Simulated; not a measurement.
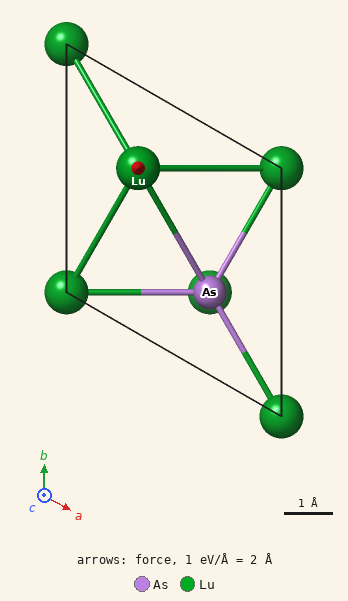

Starting geometry of a crystal of Lu3As (a generated structure, set up in P6_3/mmc) with the computed forces as red arrows. The picture is a ball-and-stick view of the cell of the calculation, reduced to other axes, seen along the c axis. Lengths and directions refer to the drawn axes.

The start is a swapped structure.

Level of theory: DFT, PAW plane waves, r2SCAN. Set-up: plane-wave cutoff 500 eV; k-point mesh 8 × 8 × 4; occupations fermi dirac; smearing width 0.0657 eV; no spin polarisation; cell and atoms relaxed; at most 80 steps.

### What follows when this structure is relaxed?

It isn't relaxed: the largest force vector, on Lu atoms, is 0.56 eV/Å. The atoms end up moving mostly along the starting forces (cosine between the two patterns 1.00). The largest moves relative to the cell, 0.077 Å, are those of Lu atoms. As stays in place. The drawn cell changes as follows: a = b 5.180 → 5.002 Å (−3.4 %), c 9.207 → 8.991 Å (−2.3 %); the volume changes by −8.9 %. Some distances before and after: Lu–Lu 3.358 → 3.183 Å, As–Lu 3.066 → 2.917 Å, As–Lu 2.990 → 2.888 Å, Lu–Lu 3.075 → 3.156 Å. The space group stays P6_3/mmc (No. 194). Over 4 accepted moves (5 points after the start) the energy falls by 0.382 eV per cell of the calculation. The largest force component goes from 0.56 to 0.00048 eV/Å. The pressure goes from −4.41 to −0.01 GPa. The SCF was repeated once at an unchanged geometry on a basis and grid sized afresh for the cell, which shifted the energy by 3.3 meV per cell of the calculation at most. The run took 3.1 min on 2 threads of Intel(R) Xeon(R) 6975P-C (Granite Rapids), with other jobs on the host, peak memory 1.6 GiB.
